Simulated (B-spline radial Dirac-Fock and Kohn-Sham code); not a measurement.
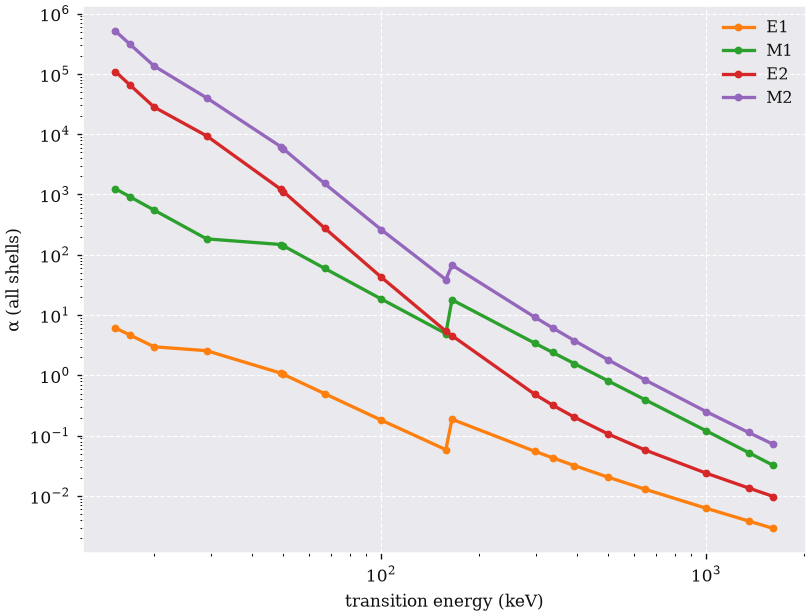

Total internal conversion coefficients against transition energy, at the marked points and joined by straight lines (also across edges). The total sums all shells and leaves out internal pair formation. It refers to dubnium (Z = 105). Computed with a radial B-spline solver: a Dirac–Hartree–Slater potential of the neutral atom, no hole, surface-current nucleus.

Above what energy does an E1 transition emit more photons than conversion electrons?

Between 50.0 and 66.9 keV, where α drops through 1.

How do the multipoles rank at 16.8 keV?

M2 (315000), E2 (66400), M1 (925), E1 (4.70).
